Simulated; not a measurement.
# Sb2S: one candidate of a structure search

Where does this trial cell of Sb2S go when cell and atoms are let free?

Method: DFT PBE, scalar-relativistic, plane waves, PAW.

### 1 The structure to begin with

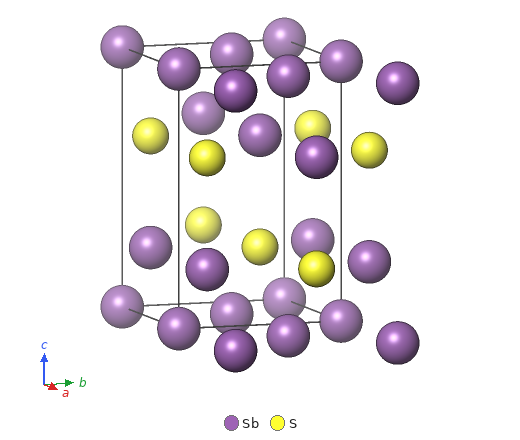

Start, viewed slightly off an axis; antimony purple, sulfur yellow. 2×1×1 cells are drawn. Atoms on the faces are drawn again on the opposite ones.

Structure file:

```
CELL_PARAMETERS angstrom
4.58554 0.00000 0.00000
0.00000 4.58554 0.00000
0.00000 0.00000 6.99682
ATOMIC_POSITIONS crystal
Sb 0.00000 0.00000 0.00000
Sb 0.50000 0.50000 0.00000
Sb 0.50000 0.00000 0.27000
Sb 0.00000 0.50000 0.73000
S 0.50000 0.00000 0.70000
S 0.00000 0.50000 0.30000
```

Recipe of the guess: species swapped into a database cell of Cu2Sb (P4/nmm, No. 129), with Sb on the Cu sites and S on the Sb sites. Lengths come from tabulated atomic sizes and are only a guess.

### 2 A first look at the guess

Input file input.yaml:

```yaml
crystal:
  lattice:
    - [4.58553726, 0.0, 0.0]
    - [0.0, 4.58553726, 0.0]
    - [0.0, 0.0, 6.99682452]
  atoms:
    - { symbol: Sb, position: [0.0, 0.0, 0.0] }
    - { symbol: Sb, position: [0.5, 0.5, 0.0] }
    - { symbol: Sb, position: [0.5, 0.0, 0.27000001] }
    - { symbol: Sb, position: [0.0, 0.5, 0.72999999] }
    - { symbol: S, position: [0.5, 0.0, 0.69999999] }
    - { symbol: S, position: [0.0, 0.5, 0.30000001] }
basis:
  ecutwfc: 420
kpoints:
  mp_grid: { grid: [4, 4, 4] }
hamiltonian:
  xc: pbe
scf:
  occupations: { method: gaussian, width: 0.1 }
  lower_state_search: "off"
output:
  forces: true
  stress: true
  eigenvalues: true
```

On the command line:

```console
$ dft run input.yaml --threads 1 --pin off --max-ram 2560MiB --backend cpu --events-out ev --progress --plain --runs-dir out
```

The log of the run (excerpt; [...] marks lines left out):

```text
Warning: RAYON_NUM_THREADS=1 ignored (pool sized by the plan → 1); use --threads N
[...]
Pseudopotentials: kind: paw
Pseudopotential: Sb, paw, valence charge 15, recommended cutoff 420 eV (normal), Sb.paw
Pseudopotential: S, paw, valence charge 6, recommended cutoff 420 eV (normal), S.paw
Functional definition: PBE
[...]
Crystal: 6 atoms, lattice volume = 147.123 Å³
Basis set: ecut = 420 eV, 2855 PW (Γ), exchange–correlation on 64×64×96 points (8 copies of the dense FFT grid, shifted against one another)
Bands: 44, of which v1, the nominal top of the filled ones, is band 36 counted from 1 (35 counted from 0)
Symmetry: 16 space group operations
Space group: P4/nmm (ITA 129), of the structure as read, at distance tolerance 5.3e-5 Å
[...]
SCF converged after 8 iterations
Free energy (F): -27739.810343 eV
[...]
E sigma→0 (E₀):  -27739.796176 eV
Entropy (-TS):   -0.028334 eV (-4.722 meV/atom)
Fermi energy:    9.949697 eV
[...]
--- Forces (eV/Å), atoms counted from 1 ---
  atom   1  Sb     0.00000000     0.00000000     0.00000000
  atom   2  Sb     0.00000000     0.00000000     0.00000000
  atom   3  Sb     0.00000000     0.00000000     0.89455453
  atom   4  Sb     0.00000000     0.00000000    -0.89455453
  atom   5  S      0.00000000     0.00000000    -0.34579888
  atom   6  S      0.00000000     0.00000000     0.34579888
[...]
--- Stress (GPa, compression-positive) ---
        5.404601       0.000000       0.000000
        0.000000       5.404601       0.000000
        0.000000       0.000000       4.686949
  P = ⅓ Tr σ = 5.1654 GPa (51.654 kbar)
--- Band table (eV; the first three rows and the last of 18) ---
[...]
```

Wall time 22 s (1 thread of Intel Xeon at 2.50GHz (Skylake/Cascade Lake), shared host); peak memory 0.43 GiB.

Read-out: pressure 5.2 GPa, largest force 0.89 eV/Å, gap on this mesh none (metal). A cheap, loose relaxation comes first.

(Continued in part 2 of 3.)
